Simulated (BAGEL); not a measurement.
# ZnAlH2OF (SMILES [OH][Al]([F])[ZnH]): HF/3-21G (density fitting with qzvpp-jkfit)

Aim: the vertical ionisation energy of ZnAlH2OF at HF/3-21G (density fitting with qzvpp-jkfit), from 2 runs. 

The calculation is run with BAGEL 1.2.2.

7 further runs of the same task are left out: 1 for a known fault of the program, 4 that didn't finish, 2 set aside as unsound or not needed. Runs told in other sessions of the task aren't counted.

## 1. The structure to begin with

ZnAlH2OF: 6 atoms, total charge 0, spin state singlet. SMILES: `[OH][Al]([F])[ZnH]`. The shape comes from GFN2-xTB, which is rough for such elements, and wasn't checked as a minimum. This is one conformer, not always the lowest.

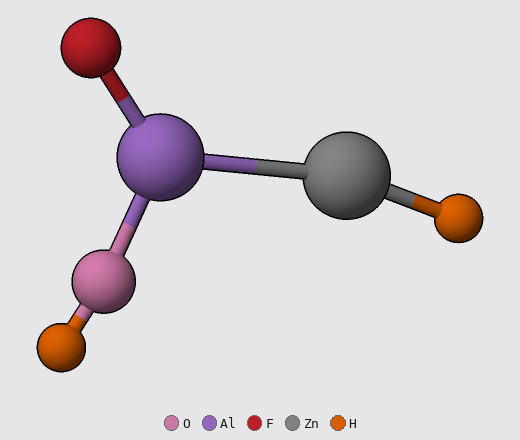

The structure, seen from a chosen angle (oxygen pink, aluminium purple, fluorine red, zinc grey, hydrogen orange).

## 2. A single-point energy at HF/3-21G (density fitting with qzvpp-jkfit)

input.json

```json
{ "bagel" : [

{
  "title" : "molecule",
  "basis" : "3-21g",
  "df_basis" : "qzvpp-jkfit",
  "angstrom" : true,
  "geometry" : [
    { "atom" : "O", "xyz" : [       1.198100,      -0.311620,      -0.919510 ] },
    { "atom" : "Al", "xyz" : [       0.340040,      -0.597180,       0.469270 ] },
    { "atom" : "F", "xyz" : [       0.815050,      -1.750290,       1.578970 ] },
    { "atom" : "Zn", "xyz" : [      -1.537470,       0.910290,       0.446940 ] },
    { "atom" : "H", "xyz" : [       1.777780,      -0.251640,      -1.668940 ] },
    { "atom" : "H", "xyz" : [      -2.593500,       2.000440,       0.093270 ] }
  ]
},

{
  "title" : "hf"
},

{
  "title" : "print",
  "file" : "orbitals.molden",
  "orbitals" : true
}

]}
```

Started as:

```
$ BAGEL_NUM_THREADS=1 BAGEL input.json > input.out
```

The program printed:

```text
* using 1 threads per process

  ===============================================================
  ===============================================================

  *** Geometry ***

  { "atom" : "O", "xyz" : [      2.264081,     -0.588876,     -1.737622 ] },
  { "atom" : "Al", "xyz" : [      0.642582,     -1.128507,      0.886792 ] },
  { "atom" : "F", "xyz" : [      1.540221,     -3.307569,      2.983821 ] },
  { "atom" : "Zn", "xyz" : [     -2.905397,      1.720199,      0.844594 ] },
  { "atom" : "H", "xyz" : [      3.359517,     -0.475531,     -3.153840 ] },
  { "atom" : "H", "xyz" : [     -4.901005,      3.780284,      0.176255 ] },

  Number of auxiliary basis functions:      582

  Since a DF basis is specified, we compute 2- and 3-index integrals:
    o Being stored without compression. Storage requirement is 0.018 GB

  Number of basis functions:       62
  Number of electrons      :       62

    * METHOD: MOLECULE                             0.27

  *** RHF ***

  === Nuclear Repulsion ===
   272.1330508432

      * DIIS with orbital gradients will be used.

  === RHF iteration (3-21g) ===
      0      -2183.93026613          0.02877717           0.09
      1      -2184.10221052          0.01806259           0.08
      2      -2184.18225315          0.00140221           0.08
      3      -2184.18392346          0.00037229           0.08
      4      -2184.18400120          0.00014197           0.08
      5      -2184.18401571          0.00002742           0.08
      6      -2184.18401649          0.00000496           0.09
      7      -2184.18401651          0.00000157           0.08
      8      -2184.18401651          0.00000071           0.08
      9      -2184.18401651          0.00000019           0.08
     10      -2184.18401651          0.00000006           0.08
     11      -2184.18401651          0.00000002           0.08
     12      -2184.18401651          0.00000001           0.08
    * SCF iteration converged.

    * Permanent dipole moment:
           (   -0.100543,    -0.301672,     0.550594) a.u.

    * METHOD: HF                                   1.28

    * METHOD: PRINT                                0.01

  ===============================================================
```

It took 1.7 s on 1 thread of Arm Neoverse V2, shared host; peak memory 0.11 GiB.

## 3. The doublet cation at the same level

hf.json

```json
{ "bagel": [

{
  "title": "molecule",
  "basis": "3-21g",
  "df_basis": "qzvpp-jkfit",
  "angstrom": "true",
  "geometry": [
    { "atom": "O", "xyz": [       1.198100,      -0.311620,      -0.919510 ] },
    { "atom": "Al", "xyz": [       0.340040,      -0.597180,       0.469270 ] },
    { "atom": "F", "xyz": [       0.815050,      -1.750290,       1.578970 ] },
    { "atom": "Zn", "xyz": [      -1.537470,       0.910290,       0.446940 ] },
    { "atom": "H", "xyz": [       1.777780,      -0.251640,      -1.668940 ] },
    { "atom": "H", "xyz": [      -2.593500,       2.000440,       0.093270 ] }
  ]
},

{
  "title": "uhf",
  "charge": 1,
  "nopen": 1
},

{
  "title": "print",
  "file": "orbitals.molden",
  "orbitals": "true"
}

]}
```

Started as:

```
$ BAGEL_NUM_THREADS=1 BAGEL hf.json > hf.out
```

The program printed:

```text
* using 1 threads per process

  ===============================================================
  ===============================================================

  *** Geometry ***

  { "atom" : "O", "xyz" : [      2.264081,     -0.588876,     -1.737622 ] },
  { "atom" : "Al", "xyz" : [      0.642582,     -1.128507,      0.886792 ] },
  { "atom" : "F", "xyz" : [      1.540221,     -3.307569,      2.983821 ] },
  { "atom" : "Zn", "xyz" : [     -2.905397,      1.720199,      0.844594 ] },
  { "atom" : "H", "xyz" : [      3.359517,     -0.475531,     -3.153840 ] },
  { "atom" : "H", "xyz" : [     -4.901005,      3.780284,      0.176255 ] },

  Number of auxiliary basis functions:      582

  Since a DF basis is specified, we compute 2- and 3-index integrals:
    o Being stored without compression. Storage requirement is 0.018 GB

  Number of basis functions:       62
  Number of electrons      :       62

    * METHOD: MOLECULE                             0.27

  *** Open-shell HF ***

  === Nuclear Repulsion ===
   272.1330508432

      * DIIS with orbital gradients will be used.

  === UHF iteration (3-21g) ===
      0      -2183.60138394          0.05508691           0.17
      1      -2183.77350048          0.03847967           0.17
      2      -2183.83233005          0.02441853           0.17
      3      -2183.86819529          0.00107350           0.17
      4      -2183.86897399          0.00044028           0.17
      5      -2183.86907932          0.00018271           0.16
      6      -2183.86911163          0.00006047           0.17
      7      -2183.86911690          0.00002875           0.17
      8      -2183.86911785          0.00002130           0.16
      9      -2183.86911835          0.00001486           0.17
     10      -2183.86911869          0.00000880           0.17
     11      -2183.86911887          0.00000456           0.16
     12      -2183.86911892          0.00000256           0.17
     13      -2183.86911894          0.00000150           0.17
     14      -2183.86911895          0.00000081           0.16
     15      -2183.86911895          0.00000045           0.17
     16      -2183.86911895          0.00000017           0.16
     17      -2183.86911895          0.00000008           0.16
     18      -2183.86911895          0.00000005           0.17
     19      -2183.86911895          0.00000003           0.16
     20      -2183.86911895          0.00000002           0.17
     21      -2183.86911895          0.00000002           0.17
     22      -2183.86911895          0.00000002           0.16
     23      -2183.86911895          0.00000001           0.16
    * SCF iteration converged.

    * S^2 (UHF) is 0.8084

    * Permanent dipole moment:
           (    0.961058,    -1.114997,     0.504548) a.u.

    * METHOD: UHF                                  4.20

    * METHOD: PRINT                                0.01

  ===============================================================
```

Run time: 4.8 s. Hardware: 1 thread of Arm Neoverse V2, shared host; peak memory 0.11 GiB.

## 4. What came out

At HF/3-21G (density fitting with qzvpp-jkfit):

| quantity | value |
| --- | --- |
| singlet ZnAlH2OF: total energy | -2184.18402 Eh |
| singlet ZnAlH2OF: dipole moment | 1.62 D |
| singlet ZnAlH2OF: HOMO energy | -9.20 eV |
| singlet ZnAlH2OF: LUMO energy | 0.73 eV |
| singlet ZnAlH2OF: HOMO–LUMO gap | 9.94 eV |
| doublet cation: total energy | -2183.86912 Eh |
| doublet cation: ⟨S²⟩ | 0.808 |
| vertical ionisation energy (to the doublet cation) | 8.569 eV |

Removing an electron at fixed nuclei costs 8.57 eV (198 kcal/mol). −ε(HOMO) before ionisation, 9.20 eV, is 0.64 eV above this ionisation energy.
